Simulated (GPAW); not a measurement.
## CaS (honeycomb monolayer): G0W0 on several meshes in GPAW

Wanted: mesh dependence and cost of G0W0 for CaS (honeycomb monolayer).

Main program and level: GPAW 26.7.0; LDA and many-body steps on it, plane waves.

## (1) Starting point

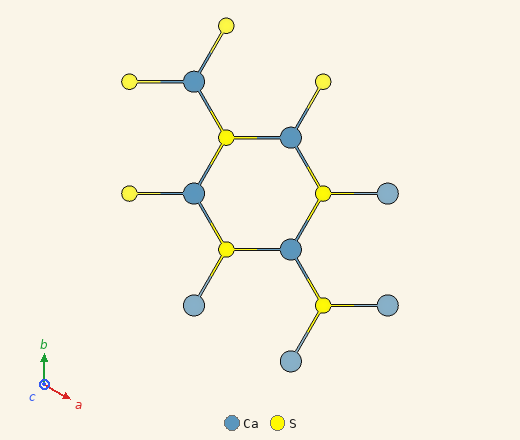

The cell as given, from above (calcium blue, sulfur yellow). 2×2×1 cells are drawn. Some periodic images of atoms are drawn too.

The cell holds 2 atoms: 1 Ca and 1 S. Its edges and angles: a = 4.487 Å, b = 4.487 Å, c = 11.400 Å, α = 90.0°, β = 90.0°, γ = 120.0°. Vacuum lies along c.

As a file:

```
Ca S
1.0
     4.48656    0.00000    0.00000
    -2.24328    3.88547    0.00000
     0.00000    0.00000   11.40000
Ca S
1 1
Cartesian
  0.0000 2.5903 5.6953
  2.2433 1.2952 5.7048
```

The structure was relaxed with LDA. The runs that relaxed it are not among those shown.

## (2) Empty states on the mesh, 6×6×1 mesh, 332 bands

This step: GPAW 26.7.0; DFT, LDA, plane waves, PAW.

The sums over transitions need many empty states on a uniform mesh; this step solves for them.

Contents of run.py:

```python
import json
import numpy as np
from gpaw.mpi import world
from gpaw import GPAW

calc = GPAW('gs.gpw').fixed_density(kpts={'size': (6, 6, 1), 'gamma': True},
    parallel={'domain': 1, 'band': 1},
    txt='nscf.txt')
calc.diagonalize_full_hamiltonian(nbands=332)
calc.write('full.gpw', mode='all')
res = {}
kpts = calc.get_ibz_k_points()
res['kpts'] = kpts
res['eigenvalues'] = [calc.get_eigenvalues(kpt=k) for k in range(len(kpts))]
res['n_electrons'] = calc.get_number_of_electrons()

if world.rank == 0:
    with open('result.json', 'w') as f:
        json.dump(res, f, default=lambda x: x.tolist())
```

On the command line:

```console
mpirun -n 4 gpaw python run.py
```

Numbers of over 12 decimals in the logs are rounded to 6 here.

Log:

```text
Diagonalizing LCAO Hamiltonian
Converting LCAO to pw mode
convergence criteria:
- Maximum integral of absolute [eigenst]ate change: 4e-08 eV^2 / valence electron
maximum number of iterations: 100

SCF iterations
|iter     |     time |      energy | eigst |  dens |
|iter:   1|  |             | +2.11 |       |
|iter:   2|  |             | +0.69 |       |
|iter:   3|  |             | -0.14 |       |
[...]
|iter:  37|  |             | -7.18 |       |
|iter:  38|  |             | -7.37 |       |
|iter:  39|  |             | -7.54c|       |
SCF steps: 39
  __  _  _
 | _ |_)|_||  |
 |__||  | ||/\| - 26.7.0

Input parameters:
  mode=PW(ecut=450.000000),
  convergence={'density': 1e-06, 'bands': -3},
  gpts=array([24, 24, 56]),
  kpts=MonkhorstPack(size=(6, 6, 1), gamma=True),
  maxiter=100,
  nbands=15,
  occupations=Occupations(name='fermi-dirac', width=0.001, fixmagmom=False),
  parallel={'domain': 1, 'band': 1},
  xc=XC(name='LDA')
Matrix size: 4365x4365
# Writing to full.gpw (mode='all')
  [... matrices ...]

timing:  # [seconds]
  Total: 139.960  # ━━━━━━━━━━━━━━━━━━━━━━━━━━━━━━━━━━━━━━━━━━━━━━━━━━━━━━━━━
```

It took 2.5 min on 4 MPI ranks of Arm Neoverse V1, shared host; peak memory 6.4 GiB.

This step gave:

* gap: 3.263 eV
* k of the valence top: 0.3333, 0.3333, 0
* k of the conduction bottom: 0, 0, 0
* least direct gap: 3.389 eV
* k points computed: 7
* lowest point of the top converged band, above the valence top: 80.6297 eV

On this mesh the gap is 3.263 eV.

## (3) 6×6×1

Now the one-shot GW correction: screening in the RPA, then the self-energy of the levels asked for.

This step: G0W0 on LDA, plane waves, PAW.

Contents of run.py:

```python
import json
import numpy as np
from gpaw.mpi import world
from gpaw.response.g0w0 import G0W0

gw = G0W0('full.gpw',
    filename='gw',
    kpts=[0, 4],
    bands=(6, 10),
    ecut=48,
    nbands=150,
    truncation='2D',
    integrate_gamma='sphere',
    q0_correction=True,
    frequencies={'type': 'nonlinear', 'domega0': 0.15, 'omega2': 15.0},
    eta=0.1,
    nblocksmax=True)
gw.calculate()
res = {mode: {k: v for k, v in r.items() if k != 'sigma_eskwn'}
       for mode, r in gw.all_results.items()}

if world.rank == 0:
    with open('result.json', 'w') as f:
        json.dump(res, f, default=lambda x: x.tolist())
```

On the command line:

```console
mpirun -n 4 gpaw python run.py
```

Log:

```text
Using integrator: PointIntegrator
NonLinearFrequencyDescriptor(from 0.000 to 87.934 eV, 172 points)
Nonperiodic BCs:  [False False  True]
Using integrator: PointIntegrator
NonLinearFrequencyDescriptor(from 0.000 to 87.934 eV, 172 points)
Nonperiodic BCs:  [False False  True]
Applying analytical 2D correction to W:
    Evaluating Gamma point contribution to W on a 17x17x1 grid
  ___  _ _ _
 |   || | | |
 | | || | | |
 |__ ||_____|
 |___|

BZ k-points: Symmetries present (total): 6

  [... matrices ...]
36 k-points: 6 x 6 x 1 Monkhorst-Pack grid + [1/12,1/12,0.000000]
7 k-points in the irreducible part of the Brillouin zone
       k-points in crystal coordinates                weights
   0:     0.00000000    0.00000000    0.00000000          1/36
   1:     0.16666667    0.00000000    0.00000000          6/36
   2:     0.33333333   -0.16666667    0.00000000          6/36
   3:     0.33333333    0.00000000    0.00000000          6/36
   4:     0.33333333    0.33333333    0.00000000          2/36
   5:     0.50000000    0.33333333    0.00000000         12/36
   6:     0.50000000    0.50000000    0.00000000          3/36

Distributing spins, k-points and bands (1 x 2 x 4) over 1 process
Number of blocks: 4

Quasi particle states:
k-points (IBZ indices): [0, 4]
Band range: (6, 10)
  [... matrices ...]
Computational parameters:
Plane wave cut-off: 48 eV
Number of bands: 150
Coulomb cutoff: 2D
Broadening: 0.1 eV

fxc modes: GW
Kernel: RPA
Using full-frequency real axis integration
Summing all q:

Calculating screened Coulomb potential
2D Coulomb truncation
NonLinearFrequencyDescriptor(from 0.000 to 87.934 eV, 172 points)
Removing empty qpoint cache files...

Calculating chi0 body with:
    Ground state adapter containing:
    Number of spins: 1
    Number of kpoints: 36
    Number of irreducible kpoints: 7
    Number of completely occupied states: 8
    Number of partially occupied states: 8
    Occupied states memory: 3.9375 M / cpu

    Linear response parametrization:
    q_c: [1.3877787807814457e-17, 1.3877787807814457e-17, 0.0]
    Number of frequency points: 172
    Planewave cutoff: 48.0
    Number of bands: 150
    Number of planewaves: 151
    Broadening (eta): 0.1
    comm.size: 4
    kncomm.size: 1
    blockcomm.size: 4

    Memory estimate of potentially large arrays:
        chi0_wGG: 14.960373 M / cpu
Integrating chi0 body.

Symmetries of q_c:
    Direct symmetries (Uq -> q): 6
    Indirect symmetries (TUq -> q): 6
In total 12 allowed symmetries.

  [... matrices ...]
7 groups of equivalent kpoints. 80.555556% reduction.

Integral kind: spectral function
Integrating chi0 head and wings.

Symmetries of q_c:
    Direct symmetries (Uq -> q): 6
    Indirect symmetries (TUq -> q): 6
In total 12 allowed symmetries.

  [... matrices ...]
7 groups of equivalent kpoints. 80.555556% reduction.

Integral kind: spectral function wings

Calculating chi0 body with:
    Ground state adapter containing:
    Number of spins: 1
    Number of kpoints: 36
    Number of irreducible kpoints: 7
    Number of completely occupied states: 8
    Number of partially occupied states: 8
[... the further q-points ...]

Results:
f:      Occupation numbers
eps:     KS-eigenvalues [eV]
vxc:     KS vxc [eV]
exx:     Exact exchange [eV]
sigma:   Self-energies [eV]
dsigma:  Self-energy derivatives
Z:       Renormalization factors
qp:      QP-energies [eV]

k-point 0 (0): (0.000, 0.000, 0.000)                GW
band       f     eps     vxc     exx   sigma  dsigma       Z      qp
                                                                   GW
   6   1.000  -3.947 -14.662 -17.720   1.617  -0.325   0.754  -5.033
   7   1.000  -3.564 -12.280 -15.581   1.424  -0.312   0.762  -4.994
   8   0.000  -0.176  -6.018  -2.566  -2.005  -0.174   0.852   1.057
   9   0.000   1.892  -4.621  -2.233  -1.397  -0.170   0.854   2.739

k-point 1 (4): (0.333, 0.333, 0.000)                GW
band       f     eps     vxc     exx   sigma  dsigma       Z      qp
                                                                   GW
   6   1.000  -3.833 -13.857 -17.237   1.627  -0.303   0.768  -5.179
   7   1.000  -3.438 -13.133 -16.221   1.395  -0.290   0.775  -4.751
   8   0.000   0.660 -12.708  -6.946  -2.685  -0.238   0.808   3.146
   9   0.000   0.975 -11.123  -5.400  -2.776  -0.244   0.804   3.345
```

The job ended after 64 s (4 MPI ranks; peak memory 1.5 GiB; 4.2 min of CPU time).

This step gave:

```yaml
g0w0_gap_on_the_points_computed: 5.807 eV
least_direct_g0w0_gap_on_the_computed_points: 6.051 eV
z_at_the_valence_top: 0.7753
z_at_the_conduction_bottom: 0.8518
starting_gap_on_the_mesh: 3.263 eV
k_of_the_valence_top: 0.3333, 0.3333, 0
k_of_the_conduction_bottom: 0, 0, 0
```

The gap on the mesh goes from 3.26 eV to 5.81 eV, a correction of +2.54 eV.

## (4) Empty states on the mesh, 3×3×1 mesh, 160 bands

This step: DFT, LDA, plane waves, PAW.

Contents of run.py:

```python
import json
import numpy as np
from gpaw.mpi import world
from gpaw import GPAW

calc = GPAW('gs.gpw').fixed_density(kpts={'size': (3, 3, 1), 'gamma': True},
    nbands=186,
    convergence={'bands': 160},
    txt='nscf.txt')
calc.write('full.gpw', mode='all')
res = {}
kpts = calc.get_ibz_k_points()
res['kpts'] = kpts
res['eigenvalues'] = [calc.get_eigenvalues(kpt=k) for k in range(len(kpts))]
res['n_electrons'] = calc.get_number_of_electrons()

if world.rank == 0:
    with open('result.json', 'w') as f:
        json.dump(res, f, default=lambda x: x.tolist())
```

On the command line:

```console
mpirun -n 4 gpaw python run.py
```

Log:

```text
Diagonalizing LCAO Hamiltonian
Converting LCAO to pw mode
convergence criteria:
- Maximum integral of absolute [eigenst]ate change: 4e-08 eV^2 / valence electron
maximum number of iterations: 100

SCF iterations
|iter     |     time |      energy | eigst |  dens |
|iter:   1|  |             | +4.42 |       |
|iter:   2|  |             | +3.14 |       |
|iter:   3|  |             | +1.97 |       |
[...]
|iter:  12|  |             | -6.67 |       |
|iter:  13|  |             | -7.19 |       |
|iter:  14|  |             | -7.66c|       |
SCF steps: 14
  __  _  _
 | _ |_)|_||  |
 |__||  | ||/\| - 26.7.0

Input parameters:
  mode=PW(ecut=450.000000),
  convergence={'bands': 160},
  gpts=array([24, 24, 56]),
  kpts=MonkhorstPack(size=(3, 3, 1), gamma=True),
  maxiter=100,
  nbands=186,
  occupations=Occupations(name='fermi-dirac', width=0.001, fixmagmom=False),
  parallel={},
  xc=XC(name='LDA')
# Writing to full.gpw (mode='all')
  [... matrices ...]

timing:  # [seconds]
  Total: 0.052  # ━━━━━━━━━━━━━━━━━━━━━━━━━━━━━━━━━━━━━━━━━━━━━━━━━━━━━━━━━━━
```

Wall time 23 s (4 MPI ranks); peak memory 0.73 GiB.

This step gave:

| Property | Result |
| --- | --- |
| gap | 3.263 eV |
| k of the valence top | 0.3333, 0.3333, 0 |
| k of the conduction bottom | 0, 0, 0 |
| least direct gap | 3.389 eV |
| k points computed | 3 |
| lowest point of the top converged band, above the valence top | 48.19 eV |

On this mesh the gap is 3.263 eV.

## (5) 3×3×1

This step: G0W0 on LDA, plane waves, PAW.

Contents of run.py:

```python
import json
import numpy as np
from gpaw.mpi import world
from gpaw.response.g0w0 import G0W0

gw = G0W0('full.gpw',
    filename='gw',
    kpts=[0, 2],
    bands=(6, 10),
    ecut=48,
    nbands=150,
    truncation='2D',
    integrate_gamma='sphere',
    q0_correction=True,
    frequencies={'type': 'nonlinear', 'domega0': 0.15, 'omega2': 15.0},
    eta=0.1,
    nblocksmax=True)
gw.calculate()
res = {mode: {k: v for k, v in r.items() if k != 'sigma_eskwn'}
       for mode, r in gw.all_results.items()}

if world.rank == 0:
    with open('result.json', 'w') as f:
        json.dump(res, f, default=lambda x: x.tolist())
```

On the command line:

```console
mpirun -n 4 gpaw python run.py
```

Log:

```text
Using integrator: PointIntegrator
NonLinearFrequencyDescriptor(from 0.000 to 87.934 eV, 172 points)
Nonperiodic BCs:  [False False  True]
Using integrator: PointIntegrator
NonLinearFrequencyDescriptor(from 0.000 to 87.934 eV, 172 points)
Nonperiodic BCs:  [False False  True]
Applying analytical 2D correction to W:
    Evaluating Gamma point contribution to W on a 31x31x1 grid
  ___  _ _ _
 |   || | | |
 | | || | | |
 |__ ||_____|
 |___|

BZ k-points: Symmetries present (total): 6

  [... matrices ...]
9 k-points: 3 x 3 x 1 Monkhorst-Pack grid
3 k-points in the irreducible part of the Brillouin zone
       k-points in crystal coordinates                weights
   0:     0.00000000    0.00000000    0.00000000          1/9
   1:     0.33333333    0.00000000    0.00000000          6/9
   2:     0.33333333    0.33333333    0.00000000          2/9

Distributing spins, k-points and bands (1 x 2 x 4) over 1 process
Number of blocks: 4

Quasi particle states:
k-points (IBZ indices): [0, 2]
Band range: (6, 10)
  [... matrices ...]
Computational parameters:
Plane wave cut-off: 48 eV
Number of bands: 150
Coulomb cutoff: 2D
Broadening: 0.1 eV

fxc modes: GW
Kernel: RPA
Using full-frequency real axis integration
Summing all q:

Calculating screened Coulomb potential
2D Coulomb truncation
NonLinearFrequencyDescriptor(from 0.000 to 87.934 eV, 172 points)
Removing empty qpoint cache files...

Calculating chi0 body with:
    Ground state adapter containing:
    Number of spins: 1
    Number of kpoints: 9
    Number of irreducible kpoints: 3
    Number of completely occupied states: 8
    Number of partially occupied states: 8
    Occupied states memory: 3.9375 M / cpu

    Linear response parametrization:
    q_c: [0.0, 0.0, 0.0]
    Number of frequency points: 172
    Planewave cutoff: 48.0
    Number of bands: 150
    Number of planewaves: 151
    Broadening (eta): 0.1
    comm.size: 4
    kncomm.size: 1
    blockcomm.size: 4

    Memory estimate of potentially large arrays:
        chi0_wGG: 14.960373 M / cpu
Integrating chi0 body.

Symmetries of q_c:
    Direct symmetries (Uq -> q): 6
    Indirect symmetries (TUq -> q): 6
In total 12 allowed symmetries.

  [... matrices ...]
3 groups of equivalent kpoints. 66.666667% reduction.

Integral kind: spectral function
Integrating chi0 head and wings.

Symmetries of q_c:
    Direct symmetries (Uq -> q): 6
    Indirect symmetries (TUq -> q): 6
In total 12 allowed symmetries.

  [... matrices ...]
3 groups of equivalent kpoints. 66.666667% reduction.

Integral kind: spectral function wings

Calculating chi0 body with:
    Ground state adapter containing:
    Number of spins: 1
    Number of kpoints: 9
    Number of irreducible kpoints: 3
    Number of completely occupied states: 8
    Number of partially occupied states: 8
    Occupied states memory: 3.9375 M / cpu

[... the further q-points ...]

Results:
f:      Occupation numbers
eps:     KS-eigenvalues [eV]
vxc:     KS vxc [eV]
exx:     Exact exchange [eV]
sigma:   Self-energies [eV]
dsigma:  Self-energy derivatives
Z:       Renormalization factors
qp:      QP-energies [eV]

k-point 0 (0): (0.000, 0.000, 0.000)                GW
band       f     eps     vxc     exx   sigma  dsigma       Z      qp
                                                                   GW
   6   1.000  -3.947 -14.662 -17.748   1.552  -0.374   0.728  -5.063
   7   1.000  -3.564 -12.280 -15.580   1.340  -0.254   0.797  -5.127
   8   0.000  -0.176  -6.018  -2.549  -2.036  -0.176   0.850   1.042
[...]
k-point 1 (2): (0.333, 0.333, 0.000)                GW
band       f     eps     vxc     exx   sigma  dsigma       Z      qp
                                                                   GW
[...]
8   0.000   0.660 -12.708  -6.955  -2.602  -0.251   0.800   3.179
   9   0.000   0.975 -11.123  -5.397  -2.711  -0.253   0.798   3.381
```

Run time: 16 s. Hardware: 4 MPI ranks; peak memory 1.4 GiB; 64 s of CPU time.

Numbers from this step:

```yaml
g0w0_gap_on_the_points_computed: 5.851 eV
least_direct_g0w0_gap_on_the_computed_points: 6.105 eV
z_at_the_valence_top: 0.7789
z_at_the_conduction_bottom: 0.8500
starting_gap_on_the_mesh: 3.263 eV
k_of_the_valence_top: 0.3333, 0.3333, 0
k_of_the_conduction_bottom: 0, 0, 0
```

Against G0W0 in GPAW (6×6×1 mesh, 150 bands, screening to 48 eV, full frequency, Hilbert transform), the gap moves by +0.044 eV.

## (6) The runs together

Times are wall times on 4 MPI ranks of Arm Neoverse V1, shared host, good to a factor of about two.

| run | mesh | bands | screening cutoff (eV) | DFT gap (eV) | gap on the mesh (eV) | direct (eV) | time |
| --- | --- | --- | --- | --- | --- | --- | --- |
| 6×6×1 | 6×6×1 | 150 | 48 | 3.263 | 5.807 | 6.051 | 64 s |
| 3×3×1 | 3×3×1 | 150 | 48 | 3.263 | 5.851 | 6.105 | 16 s |

## (7) What came out

| Item | Value |
| --- | --- |
| 6×6×1 | 5.807 eV |
| 3×3×1 | 5.851 eV |
| known limits | not at the basis limit |

What this shows: 3×3×1: +0.044 eV against 6×6×1. Bands and cutoff are finite, so the gap is not at the basis limit. The miss can reach some tenths of an eV and take either sign; the mesh is an error of its own. These stock PAW sets were not made for GW. In the G0W0 runs levels were corrected at 2 k points alone, so a gap called «on the mesh» is the least over those, and an edge elsewhere would be missed.

[Paths, hosts, dates, memory and timing lines, banners, echoed tables and standing remarks are left out of the program output.]

[Logs are printed without paths, hosts, clocks, repeated set-up lines and the standing remarks that a program may print on its own settings, such as how far it seeks lower states.]

[Runs of the session that timed out or met a known fault of the program may be left out.]

[Hosts, paths, dates, database ids (printed as entryN), source tags and the programs' standing remarks are cut or masked in the printed files.]
